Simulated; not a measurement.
# Dy2BiP3: what a guessed cell relaxes into, part 2 of 4

Aim: relax a trial structure of Dy2BiP3 and see where it ends.

DFT PBE, scalar-relativistic, plane waves, PAW; 4f electrons in the core of a trivalent norm-conserving potential. Earlier steps stand in the parts before.

## Step 3: Coarse relaxation

input.yaml, as its differences from that of step 2:

```diff
@@ -28 +28,6 @@
   eigenvalues: true
+relax:
+  adjacent_minimum: "off"
+  f_tol: 0.04
+  max_steps: 70
+  cell: { stress_tol: 0.4 }
```

Launch:

```
$ dft run input.yaml --threads 1 --pin off --max-ram 2560MiB --backend cpu --events-out ev --progress --plain --runs-dir out
```

Log:

```text
Warning: RAYON_NUM_THREADS=1 ignored (pool sized by the plan → 1); use --threads N
Dy: read from a norm-conserving record beside PAW files; such a site has no one-centre terms, and under a hybrid no exact exchange with its core (scaled_semilocal), whatever hamiltonian.pseudopotentials.frozen_core_exchange says
Engine: dft, x86_64-unknown-linux-gnu
[... 5 set-up lines as earlier in the session ...]
  parameter kappa = 0.804
  parameter beta = 0.06672455060314922
  exchange = pbe_x(kappa = kappa, mu = beta*pi^2/3)
  correlation = pbe_c(beta = beta)
Crystal: 6 atoms, lattice volume = 250.962 Å³
Basis set: ecut = 630 eV, 8997 PW (Γ), exchange–correlation on 90×90×180 points (8 copies of the dense FFT grid, shifted against one another)
Bands: 32, of which v1, the nominal top of the filled ones, is band 26 counted from 1 (25 counted from 0)
Symmetry: 24 space group operations
Space group: P6/mmm (ITA 191), of the structure as read, at distance tolerance 6.3e-5 Å
k-points: 14 of 72
Non-local potential: Dy, projectors of the file, l = 0: 2, l = 1: 2, l = 2: 2, l = 3: 1
Non-local potential: Bi, projectors of the file, l = 0: 2, l = 1: 2, l = 2: 2, l = 3: 2
Non-local potential: P, projectors of the file, l = 0: 2, l = 1: 2, l = 2: 2
PAW form: soft (Blöchl's): semilocal exchange-correlation on the pseudo side does not see the compensation charge
PAW one-centre angular grid: Bi, 590 points (default); XC on 64 Gauss nodes
PAW one-centre angular grid: P, 110 points (default); XC on 64 Gauss nodes
Initial wavefunctions: pseudopotential atomic-orbital guess
Functional: x = pbe(κ = 0.804, μ = 0.2195149727645171), c = pbe(β = 0.06672455060314922)
SCF iter   1: F=—  HF=-16952.211952 eV  |F-HF|=—  |Δ(HF+E_count)|=         —  Δρ=1.19e-1  dr2=1.48e2  ethr=3.10e-3  ⟨swp⟩=13.1  Hψ=3427  notcnv=0  defer=1
preconditioner: auto → LDOS  [insulator: Δε(μ)=0.201 eV  Ē_g=12.888 eV  σ=0.100 eV  W_gap=0.84  n_scr=36 (ndim 8)  ℏωp=14.1 eV  f_vac=0.298  D(μ)=0.75/eV (n_scr^D=2)  ε∞_Penn≈2.2  β→1.0]
SCF iter   2: F=—  HF=-17561.589678 eV  |F-HF|=—  |Δ(HF+E_count)|=    6.09e2  Δρ=4.25e-1  dr2=7.15e3  ethr=3.10e-3  ⟨swp⟩=25.3  Hψ=10863  notcnv=0  defer=26  recentre
SCF iter   3: F=—  HF=-16934.306630 eV  |F-HF|=—  |Δ(HF+E_count)|=    6.27e2  Δρ=8.38e-2  dr2=1.12e2  ethr=3.10e-3  ⟨swp⟩=19.0  Hψ=7379  notcnv=0  defer=6
SCF iter   4: F=—  HF=-16914.344891 eV  |F-HF|=—  |Δ(HF+E_count)|=    2.00e1  Δρ=3.93e-2  dr2=7.08e0  ethr=3.10e-3  ⟨swp⟩=8.1  Hψ=1371  notcnv=0  defer=17
SCF iter   5: F=—  HF=-16919.946643 eV  |F-HF|=—  |Δ(HF+E_count)|=    5.60e0  Δρ=5.08e-2  dr2=8.05e1  ethr=3.10e-3  ⟨swp⟩=12.4  Hψ=2050  notcnv=0  defer=19  recentre
SCF iter   6: F=—  HF=-16915.049471 eV  |F-HF|=—  |Δ(HF+E_count)|=    4.90e0  Δρ=4.10e-2  dr2=6.02e1  ethr=3.10e-3  ⟨swp⟩=9.3  Hψ=1409  notcnv=0  defer=14
SCF iter   7: F=—  HF=-16914.049367 eV  |F-HF|=—  |Δ(HF+E_count)|=    1.00e0  Δρ=3.70e-2  dr2=5.29e1  ethr=3.10e-3  ⟨swp⟩=7.4  Hψ=955  notcnv=0  defer=18
SCF iter   8: F=—  HF=-16912.441922 eV  |F-HF|=—  |Δ(HF+E_count)|=    1.61e0  Δρ=8.45e-3  dr2=1.64e0  ethr=3.10e-3  ⟨swp⟩=5.5  Hψ=707  notcnv=0  defer=14
SCF iter   9: F=—  HF=-16912.411098 eV  |F-HF|=—  |Δ(HF+E_count)|=   3.08e-2  Δρ=4.64e-3  dr2=6.52e-1  ethr=3.10e-3  ⟨swp⟩=4.6  Hψ=684  notcnv=0  defer=10
SCF iter  10: F=—  HF=-16912.418656 eV  |F-HF|=—  |Δ(HF+E_count)|=   7.56e-3  Δρ=5.04e-3  dr2=1.03e0  ethr=1.25e-3  ⟨swp⟩=3.3  Hψ=552  notcnv=0  defer=9
SCF iter  11: F=—  HF=-16912.395767 eV  |F-HF|=—  |Δ(HF+E_count)|=   2.29e-2  Δρ=2.95e-3  dr2=3.75e-2  ethr=1.25e-3  ⟨swp⟩=3.1  Hψ=512  notcnv=0  defer=8
SCF iter  12: F=—  HF=-16912.411972 eV  |F-HF|=—  |Δ(HF+E_count)|=   1.62e-2  Δρ=4.78e-3  dr2=7.87e-1  ethr=7.21e-5  ⟨swp⟩=3.6  Hψ=702  notcnv=0  defer=7
SCF iter  13: F=—  HF=-16912.390786 eV  |F-HF|=—  |Δ(HF+E_count)|=   2.12e-2  Δρ=1.04e-3  dr2=2.97e-2  ethr=7.21e-5  ⟨swp⟩=2.0  Hψ=499  notcnv=0  defer=7
SCF iter  14: F=—  HF=-16912.389694 eV  |F-HF|=—  |Δ(HF+E_count)|=   1.09e-3  Δρ=6.90e-4  dr2=2.05e-3  ethr=5.70e-5  ⟨swp⟩=1.6  Hψ=486  notcnv=0  defer=5
SCF iter  15: F=—  HF=-16912.389314 eV  |F-HF|=—  |Δ(HF+E_count)|=   3.80e-4  Δρ=3.73e-4  dr2=5.22e-4  ethr=3.94e-6  ⟨swp⟩=2.3  Hψ=630  notcnv=0  defer=5
SCF iter  16: F=—  HF=-16912.389213 eV  |F-HF|=—  |Δ(HF+E_count)|=   1.01e-4  Δρ=5.43e-5  dr2=6.62e-6  ethr=1.00e-6  ⟨swp⟩=2.6  Hψ=852  notcnv=0  defer=5
SCF iter  17: F=—  HF=-16912.389084 eV  |F-HF|=—  |Δ(HF+E_count)|=   1.28e-4  Δρ=1.47e-5  dr2=1.94e-6  ethr=1.27e-8  ⟨swp⟩=3.3  Hψ=988  notcnv=0  defer=5
SCF iter  18: F=—  HF=-16912.389085 eV  |F-HF|=—  |Δ(HF+E_count)|=   5.01e-7  Δρ=6.03e-6  dr2=2.78e-7  ethr=3.73e-9  ⟨swp⟩=2.4  Hψ=677  notcnv=0  defer=5
iter 19 did not close the SCF: its close was put off until two iterations running show no level that it waits for move by more than its bar (scf_convergence_deferred on its scf_iter line)
SCF iter  19: F=-16912.389085 eV  HF=-16912.389085 eV  |F-HF|=6.13e-9  |Δ(HF+E_count)|=  7.20e-10  Δρ=1.51e-6  dr2=1.22e-8  ethr=1.92e-10  ⟨swp⟩=24.6  Hψ=4266  notcnv=0
iter 20 did not close the SCF: its close was put off until two iterations running show no level that it waits for move by more than its bar (scf_convergence_deferred on its scf_iter line)
SCF iter  20: F=-16912.389085 eV  HF=-16912.389085 eV  |F-HF|=4.29e-10  |Δ(HF+E_count)|=   2.11e-9  Δρ=7.43e-7  dr2=1.93e-9  ethr=2.35e-11  ⟨swp⟩=3.7  Hψ=1812  notcnv=0
SCF iter  21: F=-16912.389085 eV  HF=-16912.389085 eV  |F-HF|=1.82e-11  |Δ(HF+E_count)|=  3.06e-10  Δρ=1.11e-7  dr2=4.66e-11  ethr=3.72e-12  ⟨swp⟩=2.5  Hψ=1651  notcnv=0
SCF 1 converged in 21 iterations: F = -16912.389085 eV  dr2 = 4.66e-11
relax step   1: F+E_penalty+E_count = -16912.38908479 eV  Δ(F+E_penalty+E_count) = +0.000e0 eV  max|allowed force component| = 7.093e-17 eV/Å  Δτ_max = 0.0000 Å  P = +126.446 GPa  Ω = 250.962 Å³  (21 SCF iters, dr2 threshold 1.00e-7 eV, accepted)
[... from here on, the SCF cycles and remarks between the steps are left out ...]
relax step   2: F+E_penalty+E_count = -16937.42437886 eV  Δ(F+E_penalty+E_count) = -2.504e1 eV  max|allowed force component| = 1.480e-16 eV/Å  Δτ_max = 0.0000 Å  P = +89.445 GPa  Ω = 275.921 Å³  energy of the carried Pulay correction = -4.522e-3 eV  (13 SCF iters, dr2 threshold 6.00e-7 eV, accepted)
relax step   3: F+E_penalty+E_count = -16956.26409555 eV  Δ(F+E_penalty+E_count) = -1.884e1 eV  max|allowed force component| = 1.480e-16 eV/Å  Δτ_max = 0.0000 Å  P = +64.874 GPa  Ω = 302.023 Å³  energy of the carried Pulay correction = -8.836e-3 eV  (14 SCF iters, dr2 threshold 6.00e-7 eV, accepted)
relax step   4: F+E_penalty+E_count = -16970.85793102 eV  Δ(F+E_penalty+E_count) = -1.459e1 eV  max|allowed force component| = 2.745e-16 eV/Å  Δτ_max = 0.0000 Å  P = +47.153 GPa  Ω = 326.281 Å³  energy of the carried Pulay correction = -1.258e-2 eV  (13 SCF iters, dr2 threshold 6.00e-7 eV, accepted)
relax step   5: F+E_penalty+E_count = -16981.99566557 eV  Δ(F+E_penalty+E_count) = -1.114e1 eV  max|allowed force component| = 2.405e-16 eV/Å  Δτ_max = 0.0000 Å  P = +35.542 GPa  Ω = 345.752 Å³  energy of the carried Pulay correction = -1.550e-2 eV  (13 SCF iters, dr2 threshold 6.00e-7 eV, accepted)
relax step   6: F+E_penalty+E_count = -16990.67346023 eV  Δ(F+E_penalty+E_count) = -8.678e0 eV  max|allowed force component| = 1.696e-17 eV/Å  Δτ_max = 0.0000 Å  P = +28.168 GPa  Ω = 357.967 Å³  energy of the carried Pulay correction = -1.744e-2 eV  (10 SCF iters, dr2 threshold 6.00e-7 eV, accepted)
relax step   7: F+E_penalty+E_count = -16997.54531713 eV  Δ(F+E_penalty+E_count) = -6.872e0 eV  max|allowed force component| = 3.701e-17 eV/Å  Δτ_max = 0.0000 Å  P = +21.973 GPa  Ω = 376.426 Å³  energy of the carried Pulay correction = -1.999e-2 eV  (9 SCF iters, dr2 threshold 6.00e-7 eV, accepted)
relax step   8: F+E_penalty+E_count = -17002.90170206 eV  Δ(F+E_penalty+E_count) = -5.356e0 eV  max|allowed force component| = 7.401e-17 eV/Å  Δτ_max = 0.0000 Å  P = +16.651 GPa  Ω = 397.909 Å³  energy of the carried Pulay correction = -2.274e-2 eV  (8 SCF iters, dr2 threshold 6.00e-7 eV, accepted)
relax step   9: F+E_penalty+E_count = -17006.88232886 eV  Δ(F+E_penalty+E_count) = -3.981e0 eV  max|allowed force component| = 1.634e-16 eV/Å  Δτ_max = 0.0000 Å  P = +12.031 GPa  Ω = 425.343 Å³  energy of the carried Pulay correction = -2.591e-2 eV  (9 SCF iters, dr2 threshold 6.00e-7 eV, accepted)
relax step  10: F+E_penalty+E_count = -17009.80645833 eV  Δ(F+E_penalty+E_count) = -2.924e0 eV  max|allowed force component| = 7.401e-17 eV/Å  Δτ_max = 0.0000 Å  P = +8.450 GPa  Ω = 453.760 Å³  energy of the carried Pulay correction = -2.896e-2 eV  (9 SCF iters, dr2 threshold 6.00e-7 eV, accepted)
relax step  11: F+E_penalty+E_count = -17011.94374351 eV  Δ(F+E_penalty+E_count) = -2.137e0 eV  max|allowed force component| = 9.098e-17 eV/Å  Δτ_max = 0.0000 Å  P = +5.443 GPa  Ω = 469.753 Å³  energy of the carried Pulay correction = -3.080e-2 eV  (8 SCF iters, dr2 threshold 6.00e-7 eV, accepted)
relax step  12: F+E_penalty+E_count = -17013.22561970 eV  Δ(F+E_penalty+E_count) = -1.282e0 eV  max|allowed force component| = 1.542e-16 eV/Å  Δτ_max = 0.0000 Å  P = +2.892 GPa  Ω = 489.699 Å³  energy of the carried Pulay correction = -3.289e-2 eV  (9 SCF iters, dr2 threshold 6.00e-7 eV, accepted)
relax step  13: F+E_penalty+E_count = -17013.88202147 eV  Δ(F+E_penalty+E_count) = -6.564e-1 eV  max|allowed force component| = 5.551e-17 eV/Å  Δτ_max = 0.0000 Å  P = +0.712 GPa  Ω = 501.354 Å³  energy of the carried Pulay correction = -3.425e-2 eV  (8 SCF iters, dr2 threshold 6.00e-7 eV, accepted)
relax step  14: F+E_penalty+E_count = -17014.09289911 eV  Δ(F+E_penalty+E_count) = -2.109e-1 eV  max|allowed force component| = 7.864e-17 eV/Å  Δτ_max = 0.0000 Å  P = -0.478 GPa  Ω = 487.364 Å³  energy of the carried Pulay correction = -3.338e-2 eV  (9 SCF iters, dr2 threshold 6.00e-7 eV, accepted)
relax step  15: F+E_penalty+E_count = -17014.25594747 eV  Δ(F+E_penalty+E_count) = -1.630e-1 eV  max|allowed force component| = 1.465e-17 eV/Å  Δτ_max = 0.0000 Å  P = -0.721 GPa  Ω = 458.692 Å³  energy of the carried Pulay correction = -3.097e-2 eV  (8 SCF iters, dr2 threshold 6.00e-7 eV, accepted)
relax step  16: F+E_penalty+E_count = -17014.44389773 eV  Δ(F+E_penalty+E_count) = -1.880e-1 eV  max|allowed force component| = 5.011e-17 eV/Å  Δτ_max = 0.0000 Å  P = -0.903 GPa  Ω = 428.289 Å³  energy of the carried Pulay correction = -2.817e-2 eV  (8 SCF iters, dr2 threshold 6.00e-7 eV, accepted)
relax step  17: F+E_penalty+E_count = -17014.67713580 eV  Δ(F+E_penalty+E_count) = -2.332e-1 eV  max|allowed force component| = 8.327e-17 eV/Å  Δτ_max = 0.0000 Å  P = -0.787 GPa  Ω = 393.822 Å³  energy of the carried Pulay correction = -2.460e-2 eV  (8 SCF iters, dr2 threshold 6.00e-7 eV, accepted)
relax step  18: F+E_penalty+E_count = -17014.93696035 eV  Δ(F+E_penalty+E_count) = -2.598e-1 eV  max|allowed force component| = 4.086e-17 eV/Å  Δτ_max = 0.0000 Å  P = -0.538 GPa  Ω = 358.869 Å³  energy of the carried Pulay correction = -2.056e-2 eV  (8 SCF iters, dr2 threshold 6.00e-7 eV, accepted)
relax step  19: F+E_penalty+E_count = -17015.21387943 eV  Δ(F+E_penalty+E_count) = -2.769e-1 eV  max|allowed force component| = 1.850e-17 eV/Å  Δτ_max = 0.0000 Å  P = -1.005 GPa  Ω = 329.011 Å³  energy of the carried Pulay correction = -1.679e-2 eV  (8 SCF iters, dr2 threshold 6.00e-7 eV, accepted)
relax step  20: F+E_penalty+E_count = -17015.48437996 eV  Δ(F+E_penalty+E_count) = -2.705e-1 eV  max|allowed force component| = 4.626e-17 eV/Å  Δτ_max = 0.0000 Å  P = -1.292 GPa  Ω = 298.386 Å³  energy of the carried Pulay correction = -1.247e-2 eV  (7 SCF iters, dr2 threshold 6.00e-7 eV, accepted)
relax step  21: F+E_penalty+E_count = -17015.81005179 eV  Δ(F+E_penalty+E_count) = -3.257e-1 eV  max|allowed force component| = 9.252e-18 eV/Å  Δτ_max = 0.0000 Å  P = -0.608 GPa  Ω = 264.058 Å³  energy of the carried Pulay correction = -6.939e-3 eV  (10 SCF iters, dr2 threshold 6.00e-7 eV, accepted)
relax step  22: F+E_penalty+E_count = -17016.36461347 eV  Δ(F+E_penalty+E_count) = -5.546e-1 eV  max|allowed force component| = 1.388e-17 eV/Å  Δτ_max = 0.0000 Å  P = -0.020 GPa  Ω = 231.688 Å³  energy of the carried Pulay correction = -1.028e-3 eV  (8 SCF iters, dr2 threshold 6.00e-7 eV, accepted)
relax step  23: F+E_penalty+E_count = -17018.79030898 eV  Δ(F+E_penalty+E_count) = -2.426e0 eV  max|allowed force component| = 3.624e-17 eV/Å  Δτ_max = 0.0000 Å  P = +0.280 GPa  Ω = 200.312 Å³  energy of the carried Pulay correction = +5.509e-3 eV  (12 SCF iters, dr2 threshold 6.00e-7 eV, accepted)
relax step  24: F+E_penalty+E_count = -17020.89977230 eV  Δ(F+E_penalty+E_count) = -2.109e0 eV  max|allowed force component| = 1.022e-17 eV/Å  Δτ_max = 0.0000 Å  P = +3.329 GPa  Ω = 168.762 Å³  energy of the carried Pulay correction = +1.309e-2 eV  (12 SCF iters, dr2 threshold 6.00e-7 eV, accepted)
relax step  25: F+E_penalty+E_count = -17020.82748971 eV  Δ(F+E_penalty+E_count) = +7.228e-2 eV  max|allowed force component| = 1.446e-19 eV/Å  Δτ_max = 0.0000 Å  P = +2.584 GPa  Ω = 167.464 Å³  energy of the carried Pulay correction = +1.319e-2 eV  (10 SCF iters, dr2 threshold 6.00e-7 eV, rejected (line search))
relax step  26: F+E_penalty+E_count = -17021.02647277 eV  Δ(F+E_penalty+E_count) = -1.267e-1 eV  max|allowed force component| = 4.722e-18 eV/Å  Δτ_max = 0.0000 Å  P = +1.187 GPa  Ω = 171.792 Å³  energy of the carried Pulay correction = +1.219e-2 eV  (13 SCF iters, accepted)
relax step  27: F+E_penalty+E_count = -17021.05898414 eV  Δ(F+E_penalty+E_count) = -3.251e-2 eV  max|allowed force component| = 1.084e-18 eV/Å  Δτ_max = 0.0000 Å  P = -0.047 GPa  Ω = 173.272 Å³  energy of the carried Pulay correction = +1.173e-2 eV  (9 SCF iters, dr2 threshold 6.00e-7 eV, accepted)
relax step  28: F+E_penalty+E_count = -17025.55404191 eV  Δ(F+E_penalty+E_count) = -4.495e0 eV  max|allowed force component| = 1.253e-18 eV/Å  Δτ_max = 0.0000 Å  P = +10.852 GPa  Ω = 173.272 Å³  stress off target by 1.61e1 GPa  SCF on the basis re-selected at this cell (its energy is not comparable with the rows above)  (10 SCF iters)
relax step  29: F+E_penalty+E_count = -17026.22777412 eV  Δ(F+E_penalty+E_count) = -6.737e-1 eV  max|allowed force component| = 2.891e-18 eV/Å  Δτ_max = 0.0000 Å  P = +7.714 GPa  Ω = 181.674 Å³  energy of the carried Pulay correction = -1.906e-3 eV  (13 SCF iters, dr2 threshold 6.00e-7 eV, accepted)
relax step  30: F+E_penalty+E_count = -17026.82564953 eV  Δ(F+E_penalty+E_count) = -5.979e-1 eV  max|allowed force component| = 3.469e-18 eV/Å  Δτ_max = 0.0000 Å  P = +4.626 GPa  Ω = 193.404 Å³  energy of the carried Pulay correction = -4.422e-3 eV  (12 SCF iters, dr2 threshold 6.00e-7 eV, accepted)
relax step  31: F+E_penalty+E_count = -17027.15414437 eV  Δ(F+E_penalty+E_count) = -3.285e-1 eV  max|allowed force component| = 1.388e-17 eV/Å  Δτ_max = 0.0000 Å  P = +2.277 GPa  Ω = 206.467 Å³  energy of the carried Pulay correction = -7.025e-3 eV  (12 SCF iters, dr2 threshold 6.00e-7 eV, accepted)
relax step  32: F+E_penalty+E_count = -17027.25287356 eV  Δ(F+E_penalty+E_count) = -9.873e-2 eV  max|allowed force component| = 1.156e-17 eV/Å  Δτ_max = 0.0000 Å  P = -0.538 GPa  Ω = 223.433 Å³  energy of the carried Pulay correction = -1.011e-2 eV  (10 SCF iters, dr2 threshold 6.00e-7 eV, accepted)
relax step  33: F+E_penalty+E_count = -17027.26717463 eV  Δ(F+E_penalty+E_count) = -1.430e-2 eV  max|allowed force component| = 1.156e-17 eV/Å  Δτ_max = 0.0000 Å  P = +0.118 GPa  Ω = 220.101 Å³  energy of the carried Pulay correction = -9.550e-3 eV  (10 SCF iters, dr2 threshold 6.00e-7 eV, accepted)
relax step  34: F+E_penalty+E_count = -17027.31892119 eV  Δ(F+E_penalty+E_count) = -5.175e-2 eV  max|allowed force component| = 1.388e-17 eV/Å  Δτ_max = 0.0000 Å  P = +0.439 GPa  Ω = 220.101 Å³  stress off target by 6.92e-1 GPa  SCF on the basis re-selected at this cell (its energy is not comparable with the rows above)  (7 SCF iters)
relax step  35: F+E_penalty+E_count = -17027.32551584 eV  Δ(F+E_penalty+E_count) = -6.595e-3 eV  max|allowed force component| = 1.850e-17 eV/Å  Δτ_max = 0.0000 Å  P = +0.130 GPa  Ω = 222.418 Å³  energy of the carried Pulay correction = -4.408e-4 eV  (6 SCF iters, dr2 threshold 6.00e-7 eV, accepted)
relax step  36: F+E_penalty+E_count = -17027.32598583 eV  Δ(F+E_penalty+E_count) = -4.700e-4 eV  max|allowed force component| = 1.850e-17 eV/Å  Δτ_max = 0.0000 Å  P = +0.131 GPa  Ω = 222.418 Å³  stress off target by 1.85e-1 GPa  SCF on the basis re-selected at this cell (its energy is not comparable with the rows above)  (5 SCF iters)
basis re-selected at this cell: Δ(F+E_penalty+E_count) = -4.700e-4 eV, ΔP = +0.001 GPa vs the last step (what re-selecting the basis moved, of the pressure what is left beyond the Pulay correction that the steps carried, after the strain that the cell walked since its last selection, with what the two solves' SCF thresholds leave and, on support functions, any second-order correction that the steps lacked; it is no measure of the basis error at this ecutwfc). This SCF's stress stands 1.85e-1 GPa from its target on what of the cell is left free (relax.cell.stress_tol is 4.00e-1 GPa) and its largest allowed force component is 1.85e-17 eV/Å (relax.f_tol is 4.00e-2 eV/Å): within both
SCF converged after 5 iterations
Free energy (F): -17027.325986 eV
Harris-Foulkes:  -17027.325986 eV  (|F-HF|=1.09e-7)
Internal energy: -17027.264481 eV  (E = F + TS)
E sigma→0 (E₀):  -17027.295234 eV
Entropy (-TS):   -0.061504 eV (-10.251 meV/atom)
Fermi energy:    4.724249 eV
--- Per-component energies (eV) ---
  E_band       = -542.980965
  E_kinetic    = 1085.461269
  E_local      = -4209.079486  (includes V_loc(G=0)·N_el)
  E_nonlocal   = 709.209852
  E_hartree    = 1451.886466
  E_xc         = -928.693944
  E_vxc        = -724.552895  (∫ρ·V_xc dr)
  E_paw        = -12370.482382  (= ΣΔE_a)
  E_vpaw       = -307.793047  (= ΣTr[D̂ρ^β])
  E_aug_tail   = -0.000075  (compensation charges beyond the density's cutoff)
  E_ewald      = -2765.566182
  E_smearing   = -0.061504  (= −TS)
  E_closure    = -0.000000  (closes the sum)
  Σ components = -17027.325986   (vs F -17027.325986, Δ=0.00e0)
--- Forces (eV/Å), atoms counted from 1 ---
  atom   1  Dy     0.00000000     0.00000000     0.00000000
  atom   2  Dy     0.00000000    -0.00000000     0.00000000
  atom   3  Bi    -0.00000000     0.00000000     0.00000000
  atom   4  P      0.00000000    -0.00000000     0.00000000
  atom   5  P      0.00000000    -0.00000000     0.00000000
  atom   6  P     -0.00000000    -0.00000000     0.00000000
  max |Σ_I F_I| component: 2.31e-18 eV/Å
--- Stress (GPa, compression-positive) ---
        0.184518       0.000000       0.000000
        0.000000       0.184518       0.000000
        0.000000       0.000000       0.022960
  P = ⅓ Tr σ = 0.1307 GPa (1.307 kbar)
--- Band table (eV; the first three rows and the last of 14) ---
  k-point 0: bands = ["-41.9280", "-41.9279", "-17.9500", "-17.9500", "-17.9351", "-17.9351", "-17.9003", "-17.5221", "-17.5221", "-17.1928", "-17.1928", "-16.4260", "-16.4258", "-6.7708", "-6.0132", "-5.6752", "-5.6752", "0.7258", "1.9318", "1.9318", "2.3154", "2.3154", "3.1354", "3.7295", "3.7295", "4.2828", "4.6369", "6.2070", "6.2070", "7.1649", "8.8510", "8.9160"]
[... 3 lines left out ...]
--- Relaxed structure (33 steps of the walk, 32 accepted, 3 SCFs on fresh bases) ---
  F+E_penalty+E_count = -17027.32598583 eV   max|allowed force component| = 1.850e-17 eV/Å   (the final SCF, on the basis selected at the relaxed cell)
  cell:  # Å, volume = 222.4181 Å³
    - [9.551981838802588, -4.2649435985012466e-33, 0.0]
    - [-4.775990919401294, 8.272258928890636, 0.0]
    - [0.0, 0.0, 2.814832349575892]
  atoms:
    - { symbol: Dy, position: [0.33333333333333337, 0.6666666666666667, 0.5] }
    - { symbol: Dy, position: [0.6666666666666667, 0.33333333333333337, 0.5] }
    - { symbol: Bi, position: [-1.8926467481473125e-35, 1.3734376784636013e-34, 0.0] }
    - { symbol: P, position: [0.5, 1.1772255932200397e-34, 0.5] }
    - { symbol: P, position: [0.0, 0.5, 0.5] }
    - { symbol: P, position: [0.5, 0.5, 0.5] }
```

Wall time 23 min (1 thread of Intel Xeon at 2.50GHz (Skylake/Cascade Lake), shared host); peak memory 0.7 GiB.

Relaxation path:

```csv
step,E - E(step 1) (eV/cell),largest force component (eV/Å),pressure (GPa),volume (Å³)
1,0.0000,0.0000,126.45,250.96
2,-25.0353,0.0000,89.44,275.92
3,-43.8750,0.0000,64.87,302.02
4,-58.4688,0.0000,47.15,326.28
5,-69.6066,0.0000,35.54,345.75
6,-78.2844,0.0000,28.17,357.97
7,-85.1562,0.0000,21.97,376.43
8,-90.5126,0.0000,16.65,397.91
9,-94.4932,0.0000,12.03,425.34
10,-97.4174,0.0000,8.45,453.76
11,-99.5547,0.0000,5.44,469.75
12,-100.8365,0.0000,2.89,489.70
13,-101.4929,0.0000,0.71,501.35
14,-101.7038,0.0000,-0.48,487.36
15,-101.8669,0.0000,-0.72,458.69
16,-102.0548,0.0000,-0.90,428.29
17,-102.2881,0.0000,-0.79,393.82
18,-102.5479,0.0000,-0.54,358.87
19,-102.8248,0.0000,-1.01,329.01
20,-103.0953,0.0000,-1.29,298.39
21,-103.4210,0.0000,-0.61,264.06
22,-103.9755,0.0000,-0.02,231.69
23,-106.4012,0.0000,0.28,200.31
24,-108.5107,0.0000,3.33,168.76
25,-108.4384,0.0000,2.58,167.46
26,-108.6374,0.0000,1.19,171.79
27,-108.6699,0.0000,-0.05,173.27
28,-113.1650,0.0000,10.85,173.27
29,-113.8387,0.0000,7.71,181.67
30,-114.4366,0.0000,4.63,193.40
31,-114.7651,0.0000,2.28,206.47
32,-114.8638,0.0000,-0.54,223.43
33,-114.8781,0.0000,0.12,220.10
34,-114.9298,0.0000,0.44,220.10
35,-114.9364,0.0000,0.13,222.42
36,-114.9369,0.0000,0.13,222.42
```

Step 1 is the start. Steps 28, 34, 36 each repeat the geometry before them on a plane-wave basis chosen anew, so the energy can jump there without any move. Step 25 was tried and not accepted.

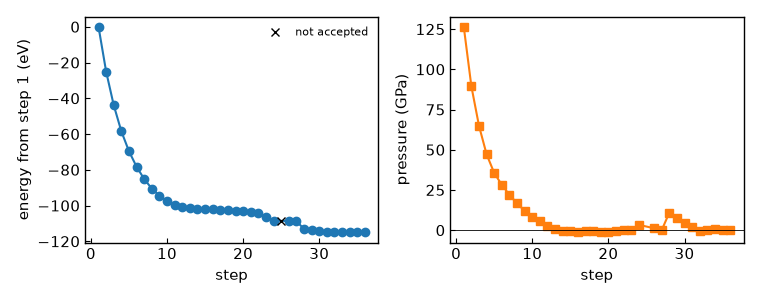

Energy and pressure along the relaxation.

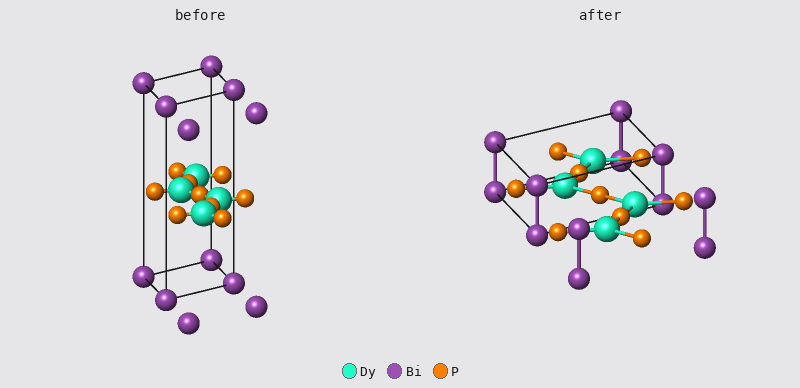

The structure before (left) and after (right) the relaxation, drawn at the same scale.

|  | before | after | change |
| --- | --- | --- | --- |
| a (Å) | 5.143 | 9.552 | +85.7 % |
| b (Å) | 5.143 | 9.552 | +85.7 % |
| c (Å) | 10.955 | 2.815 | -74.3 % |
| volume (Å³/atom) | 41.83 | 37.07 | -11.4 % |
| shortest distance (Å) | 1.485 | 2.757 | +85.7 % |
| space group (0.01 Å) | P6/mmm | P6/mmm | same |

The run keeps the 24 symmetry operations of the start, so it could not have lowered the symmetry.

(Part 2 of 4 ends here.)
